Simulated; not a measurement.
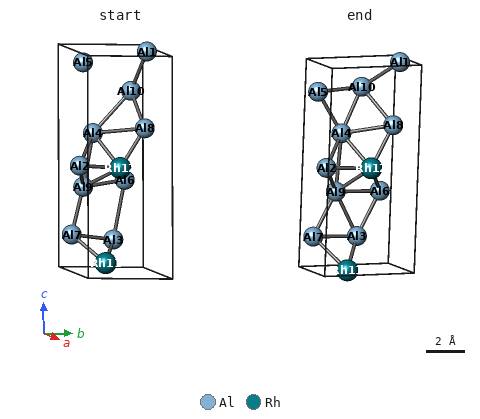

The structure of a crystal of Al₅Rh (a generated structure, set up in P1) (coarse preliminary run) before (left) and after (right) a relaxation, at one scale.

Style: ball-and-stick. Shown: the cell of the calculation, slightly off an axis.

Method: DFT PBE, scalar-relativistic, plane waves, PAW.

Input file:
```yaml
crystal:
  lattice:
    - [3.9344702689, 0.0, 0.0]
    - [-0.1536067275, 5.0379635616, 0.0]
    - [-0.0730126779, -1.0169287621, 12.0873022133]
  atoms:
    - { symbol: Al, position: [0.5150510724, 0.8699688634, 0.9963860908] }
    - { symbol: Al, position: [0.5318840401, 0.0659922828, 0.4816431425] }
    - { symbol: Al, position: [0.0159992358, 0.6409673869, 0.1245662378] }
    - { symbol: Al, position: [0.0393903898, 0.3947067745, 0.6037528479] }
    - { symbol: Al, position: [0.0106019821, 0.2891525347, 0.9193199092] }
    - { symbol: Al, position: [0.0288263705, 0.7731611921, 0.3938040531] }
    - { symbol: Al, position: [0.0289512007, 0.1436142922, 0.1462122196] }
    - { symbol: Al, position: [0.6200639654, 0.8063016526, 0.6566271031] }
    - { symbol: Al, position: [0.0423091601, 0.276017738, 0.3616272491] }
    - { symbol: Al, position: [0.1220388237, 0.8175715625, 0.7992199703] }
    - { symbol: Rh, position: [0.516117154, 0.3750642492, 0.0442090939] }
    - { symbol: Rh, position: [0.5287666053, 0.5474814712, 0.4726320828] }
basis:
  ecutwfc: 420
kpoints:
  mp_grid: { grid: [4, 4, 2] }
hamiltonian:
  xc: pbe
scf:
  occupations: { method: gaussian, width: 0.1 }
  lower_state_search: "off"
output:
  forces: true
  stress: true
  eigenvalues: true
relax:
  adjacent_minimum: "off"
  f_tol: 0.04
  max_steps: 70
  cell: { stress_tol: 0.4 }
```

Launched with:
```bash
dft run input.yaml --threads 1 --pin off --max-ram 2560MiB --backend cpu --events-out ev --progress --plain --runs-dir out
```

> Summarise the run.

The energy falls by 222 meV per atom in 10 accepted moves (12 points after the start). The largest force component goes from 0.36 to 0.015 eV/Å. Pressure: −0.40 GPa at the start and −0.02 GPa at the end. The line search rejected the trial step at point 9 of the run, counted from 0. At 1 point the geometry stayed and the basis and grid were re-selected for the new cell (energy shift of 0.3 meV per atom at most each time). The largest move relative to the cell is that of Al10, 1.26 Å along [−1 −3 1]. By element the largest moves are Al 1.26 Å, Rh 0.50 Å. The drawn cell changes as follows: a 3.934 → 3.359 Å (−14.6 %), b 5.040 → 5.281 Å (+4.8 %), c 12.130 → 11.315 Å (−6.7 %), α 94.8° → 89.8°, β 90.3° → 90.2°, γ 91.7° → 90.0°; the volume changes by −16.2 %. Some distances before and after: Al10–Rh11 4.512 → 2.651 Å, Al5–Al8 4.580 → 2.840 Å, Al10–Rh11 (another image) 4.180 → 2.647 Å, Al3–Al5 2.933 → 4.271 Å. New near contacts form: Al10–Rh11 (4.18 → 2.65 Å), Al10–Rh11 (4.51 → 2.65 Å). Among the angles between lasting bonds that change: Al5–Al10–Al8 117.7° → 62.3°, Al1–Al10–Al8 163.6° → 122.8°, Al5–Al10–Al8 100.4° → 62.3°. The space group, which depends on the tolerance, stays P1 (No. 1).

Limits of the set-up: the k-point mesh may be coarse for a cell with partly filled bands.

Time and hardware: the PBE cell relaxation behind this (12 atoms in its input) took 3.6 min on one thread of Intel Xeon at 2.7 GHz, with a peak memory of 0.52 GiB. The host was shared, and the program was a development build.
